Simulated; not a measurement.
Single-point calculation of YbTl

The run: single-point calculation of YbTl (Pm-3m, 2 atoms in the cell). Method and program: DFT PBEsol, scalar-relativistic, plane waves, PAW, no spin polarisation.

The structure was built on a prototype by a generator; it need not be a known phase. Figures and captions count atoms from 1; the log counts them from 0 in places.

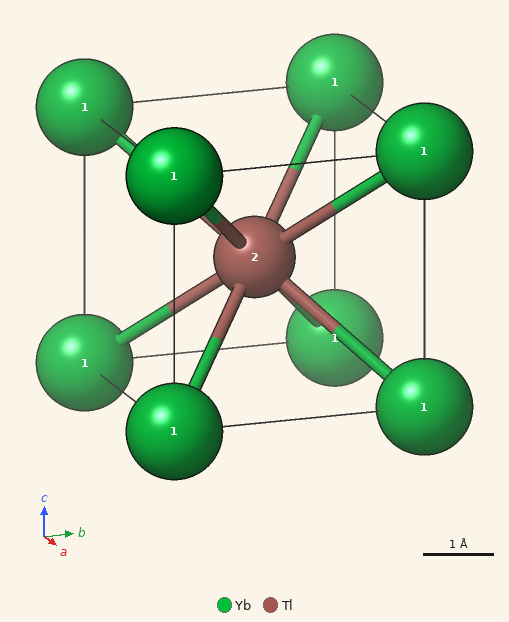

The input geometry (ball-and-stick view of the cell of the calculation, seen slightly off an axis; atoms are numbered from 1 in the order of the input). An atom can appear more than once, as a periodic image. Near neighbours in the periodic cell (some may lie outside the picture): Yb has 8 Tl at 3.32 Å; Tl has 8 Yb at 3.32 Å.

## Input file
```yaml
crystal:
  lattice:
    - [3.83871005, 0.0, 0.0]
    - [0.0, 3.83871005, 0.0]
    - [0.0, 0.0, 3.83871005]
  atoms:
    - { symbol: Yb, position: [0.0, 0.0, 0.0] }
    - { symbol: Tl, position: [0.5, 0.5, 0.5] }
basis:
  ecutwfc: 420
kpoints:
  mp_grid: { grid: [6, 6, 6] }
hamiltonian:
  xc: pbesol
scf:
  occupations: { method: gaussian, width: 0.1 }
output:
  forces: true
  stress: true
  eigenvalues: true
```

Run on 8 threads of Intel Xeon (Sapphire Rapids), 32 GiB of memory available, shared host.

Command:
```bash
dft run input.yaml --threads 8 --pin off --max-ram 14336MiB --backend cpu --events-out ev --progress --plain --runs-dir out
```

## Output
```
Engine: dft, x86_64-unknown-linux-gnu
Pseudopotentials: kind: paw
Pseudopotential: Yb, paw, valence charge 24, recommended cutoff 420 eV (normal), Yb.paw
Pseudopotential: Tl, paw, valence charge 13, recommended cutoff 420 eV (normal), Tl.paw
Functional definition: PBEsol
  exchange = pbesol_x
  correlation = pbesol_c
Crystal: 2 atoms, lattice volume = 56.566 Å³
Basis set: ecut = 420 eV, 1141 PW (Γ), exchange–correlation on 54×54×54 points (8 copies of the dense FFT grid, shifted against one another)
Bands: 23, of which v1, the nominal top of the filled ones, is band 19 counted from 1 (18 counted from 0)
Symmetry: 48 space group operations
Space group: Pm-3m (ITA 221), of the structure as read, at distance tolerance 3.8e-5 Å
k-points: 20 of 216
Non-local potential: Yb, projectors of the file, l = 0: 3, l = 1: 2, l = 2: 2, l = 3: 3
Non-local potential: Tl, projectors of the file, l = 0: 2, l = 1: 2, l = 2: 2, l = 3: 1
PAW form: soft (Blöchl's): semilocal exchange-correlation on the pseudo side does not see the compensation charge
PAW frozen core: Yb, regenerated for the run's functional, and the local potential with it (the file was generated under x = pbe(κ = 0.804, μ = 0.2195149727645171), c = pbe(β = 0.06672455060314922))
PAW frozen core: Tl, regenerated for the run's functional, and the local potential with it (the file was generated under x = pbe(κ = 0.804, μ = 0.2195149727645171), c = pbe(β = 0.06672455060314922))
PAW one-centre angular grid: Yb, 590 points (default); XC on 64 Gauss nodes
PAW one-centre angular grid: Tl, 590 points (default); XC on 64 Gauss nodes
Initial density: superposition of atomic densities (neutral atoms: chi_scale 0, normalization atom), corrected by the library's trained network
Initial wavefunctions: pseudopotential atomic-orbital guess
Functional: x = pbesol(κ = 0.804, μ = 0.12345679012345678), c = pbesol(β = 0.046)
SCF iter   1: F=—  HF=-24973.127225 eV  |F-HF|=—  |Δ(HF+E_count)|=         —  Δρ=1.91e-2  dr2=1.83e-1  ethr=1.77e-3  ⟨swp⟩=5.6  Hψ=2029  notcnv=0
preconditioner: auto → Kerker (q_TF=auto, 2.542 Å⁻¹)  [metal: Δε(μ)=0.076 eV  Ē_g=10.877 eV  σ=0.100 eV  W_gap=0.37  n_scr=18 (ndim 8)  ℏωp=29.2 eV  f_vac=0.000  D(μ)=0.91/eV (n_scr^D=6)]
SCF iter   2: F=—  HF=-24973.105647 eV  |F-HF|=—  |Δ(HF+E_count)|=   2.16e-2  Δρ=3.96e-3  dr2=1.11e-2  ethr=4.95e-4  ⟨swp⟩=2.1  Hψ=890  notcnv=0
SCF iter   3: F=—  HF=-24973.101867 eV  |F-HF|=—  |Δ(HF+E_count)|=   3.78e-3  Δρ=2.52e-3  dr2=5.81e-3  ethr=3.01e-5  ⟨swp⟩=1.9  Hψ=657  notcnv=0
SCF iter   4: F=—  HF=-24973.100069 eV  |F-HF|=—  |Δ(HF+E_count)|=   1.80e-3  Δρ=5.36e-4  dr2=2.67e-4  ethr=1.57e-5  ⟨swp⟩=2.0  Hψ=637  notcnv=0
SCF iter   5: F=—  HF=-24973.100335 eV  |F-HF|=—  |Δ(HF+E_count)|=   2.65e-4  Δρ=2.48e-4  dr2=3.83e-5  ethr=7.21e-7  ⟨swp⟩=2.5  Hψ=735  notcnv=0
SCF iter   6: F=—  HF=-24973.100333 eV  |F-HF|=—  |Δ(HF+E_count)|=   1.89e-6  Δρ=1.05e-4  dr2=9.60e-6  ethr=1.04e-7  ⟨swp⟩=2.2  Hψ=793  notcnv=0
SCF iter   7: F=—  HF=-24973.100329 eV  |F-HF|=—  |Δ(HF+E_count)|=   4.02e-6  Δρ=1.69e-5  dr2=1.66e-7  ethr=2.59e-8  ⟨swp⟩=2.0  Hψ=671  notcnv=0
SCF iter   8: F=-24973.100329 eV  HF=-24973.100329 eV  |F-HF|=3.66e-9  |Δ(HF+E_count)|=   2.82e-8  Δρ=4.66e-6  dr2=1.13e-8  ethr=2.70e-10  ⟨swp⟩=8.1  Hψ=2480  notcnv=0
SCF 1 converged in 8 iterations: F = -24973.100329 eV  dr2 = 1.13e-8
  greatest PAW one-centre occupation: 0.997 electrons in one spin orbital (limit 2), on the Yb atom at site 0 (counted from 0), in its partial waves of l = 0
```

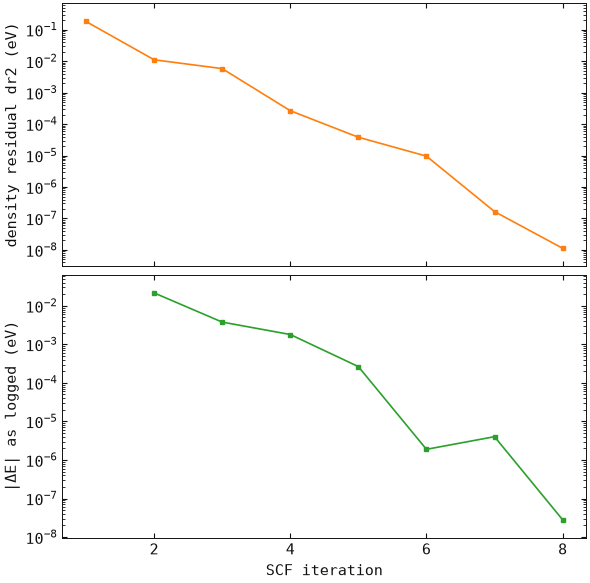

Convergence of the self-consistent field: density residual dr2 and size of the energy change against the SCF iteration. The residual falls at every step.

```
SCF converged after 8 iterations
Free energy (F): -24973.100329 eV
Harris-Foulkes:  -24973.100329 eV  (|F-HF|=3.66e-9)
Internal energy: -24973.093682 eV  (E = F + TS)
E sigma→0 (E₀):  -24973.097005 eV
Entropy (-TS):   -0.006647 eV (-3.323 meV/atom)
Fermi energy:    12.273939 eV
--- Per-component energies (eV) ---
  E_band       = 66.584478
  E_kinetic    = 689.491419
  E_local      = -6985.913085  (includes V_loc(G=0)·N_el)
  E_nonlocal   = 874.115403
  E_hartree    = 2998.036285
  E_xc         = -390.844217
  E_vxc        = -345.225792  (∫ρ·V_xc dr)
  E_paw        = -17256.005572  (= ΣΔE_a)
  E_vpaw       = -161.962647  (= ΣTr[D̂ρ^β])
  E_aug_tail   = 0.000036  (compensation charges beyond the density's cutoff)
  E_ewald      = -4903.141411
  E_core_change = 1.167459  (= ΣΔE_core)
  E_smearing   = -0.006647  (= −TS)
  E_closure    = 0.000000  (closes the sum)
  Σ components = -24973.100329   (vs F -24973.100329, Δ=0.00e0)
--- Forces (eV/Å), atoms counted from 1 ---
  atom   1  Yb     0.00000000    -0.00000000     0.00000000
  atom   2  Tl     0.00000000    -0.00000000     0.00000000
  max |Σ_I F_I| component: 4.92e-29 eV/Å
--- Stress (GPa, compression-positive) ---
       -2.056516       0.000000       0.000000
       -0.000000      -2.056516       0.000000
        0.000000       0.000000      -2.056516
  P = ⅓ Tr σ = -2.0565 GPa (-20.565 kbar)
--- Band table (eV; the first three rows and the last of 20) ---
  k-point 0: bands = ["-39.3898", "-11.7207", "-11.7207", "-11.7207", "0.6144", "0.6144", "0.8172", "0.8172", "0.8172", "3.3981", "11.8161", "11.8161", "11.8161", "11.8351", "11.8351", "11.8351", "11.8489", "13.2017", "13.2017", "15.3591", "15.3591", "15.3591", "16.5570"]
  k-point 1: bands = ["-39.3890", "-11.7575", "-11.7181", "-11.7181", "0.6219", "0.6714", "0.8036", "0.8036", "0.8207", "3.7272", "11.6343", "11.8296", "11.8305", "11.8305", "11.8425", "11.8425", "11.8494", "12.1212", "13.2645", "14.7758", "14.7758", "14.8845", "17.3112"]
  k-point 2: bands = ["-39.3872", "-11.8300", "-11.7131", "-11.7131", "0.6367", "0.7766", "0.7766", "0.7828", "0.8277", "4.6343", "9.4912", "11.8193", "11.8437", "11.8486", "11.8486", "11.8502", "11.8754", "11.8754", "13.4002", "14.0306", "14.0306", "16.2594", "17.2705"]
  k-point 19: bands = ["-39.3796", "-11.8294", "-11.8294", "-11.8294", "0.6870", "0.6870", "0.6870", "0.9996", "0.9996", "7.7624", "10.3899", "10.3899", "10.3899", "11.8434", "11.8434", "11.8434", "11.8812", "11.8812", "11.8812", "11.9484", "16.3569", "16.3569", "16.3569"]
```

## Summary

| quantity | value |
| --- | --- |
| outcome | converged |
| space group (tolerance 0.01 Å) | Pm-3m (221) |
| electrons treated | 37 |
| free energy | −24973.1003 eV |
| Fermi energy | 12.274 eV |
| gap on the k-point mesh | none (metallic) |
| pressure | −2.06 GPa |
| largest force (length of the vector) | under 0.001 eV/Å |
| peak memory | 0.44 GiB |

## Notes

Spin–orbit coupling is left out, which matters for Tl.

The PBEsol single point behind this (2 atoms in its input) needed 0.49 s (wall time) on 8 threads of Intel Xeon Platinum 8488C (Sapphire Rapids). The machine was shared with other jobs. The program was a development build.
